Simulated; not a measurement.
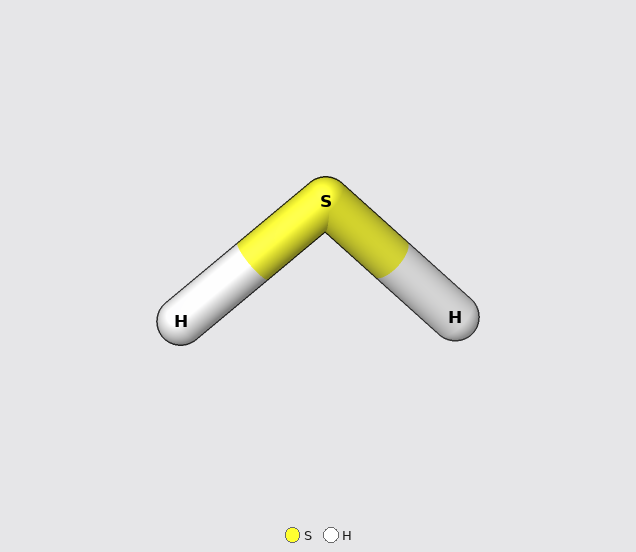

The picture shows a molecular structure as a stick model.

Computed geometry: PBE0-D4/def2-TZVP optimisation.

Description:

The molecule is H2S. The point group is C2v. Coordination: 1 S bent.

More results for the same structure follow; atom numbers are the same in all pictures, views and colours differ.

Shape

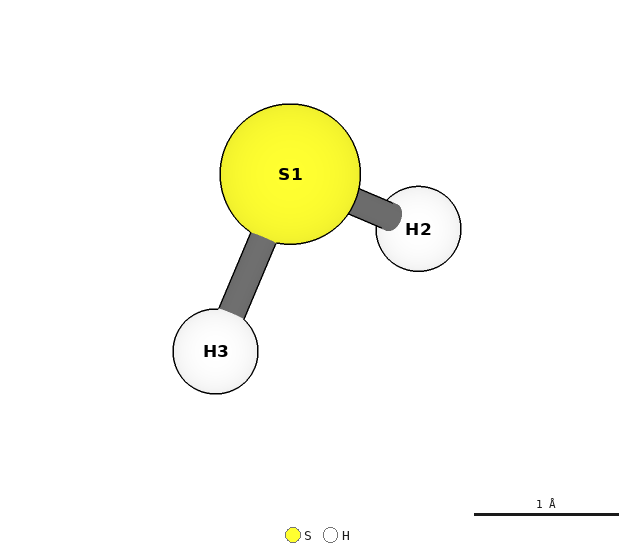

Which atoms are bonded, and how long are the bonds?

| bond | length (Å) |
| --- | --- |
| S1–H2 | 1.341 |
| S1–H3 | 1.341 |

Charges

The questions are on Mulliken charges. Properties computed with RKS PBE0-D4/def2-TZVP.

List the Mulliken charges.

```csv
atom,value (e)
S1,−0.35
H2,0.17
H3,0.17
```

Electronic properties

Level of theory: RKS PBE0-D4/def2-TZVPP.

**What is the HOMO–LUMO gap?**

8.09 eV.

**What is the HOMO energy (Kohn–Sham orbital)?**

−7.49 eV.

Dipole moment

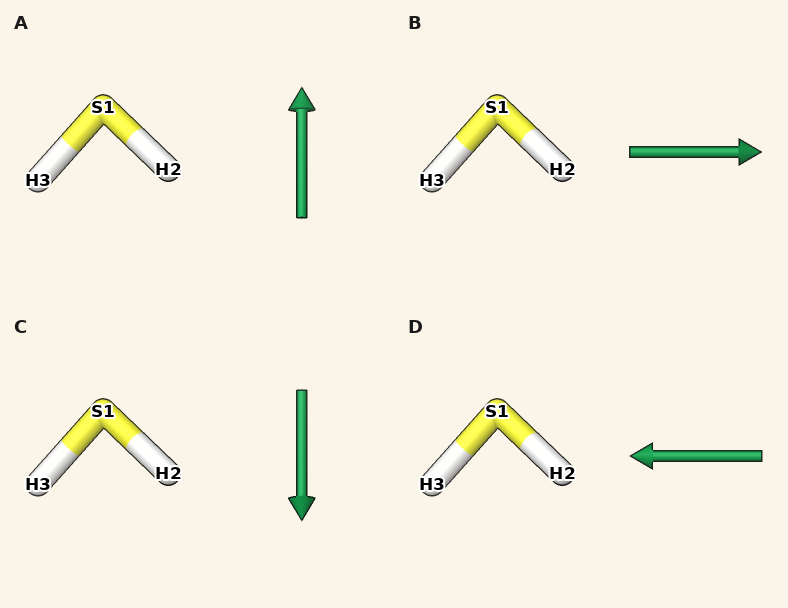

The same molecule four times, each with an arrow. Method: RKS PBE0-D4/def2-TZVP.

**Which arrow points along the dipole moment, from the negative to the positive end?**

C. The dipole moment is 1.16 D; it points from the side of S1 to the side of H2, H3 (the outermost atoms at the two ends).

Mulliken values depend strongly on the basis set and can even reverse the polarity of a bond.

Wall-clock times with 3 atoms in the input: PBE0-D4/def2-TZVPP, 0.3 s; PBE0-D4/def2-TZVP relaxation, 1.1 s; PBE0-D4/def2-TZVP vibrational analysis, 1.6 s. They ran on 4 threads of Intel Xeon Platinum 8259CL. Launch command: `dft run in.yaml --threads 4 --pin off --events-out ev --progress --plain --max-ram 9574MiB`. Each time covers all that its run computed. The hosts were shared, and the program was a development build.
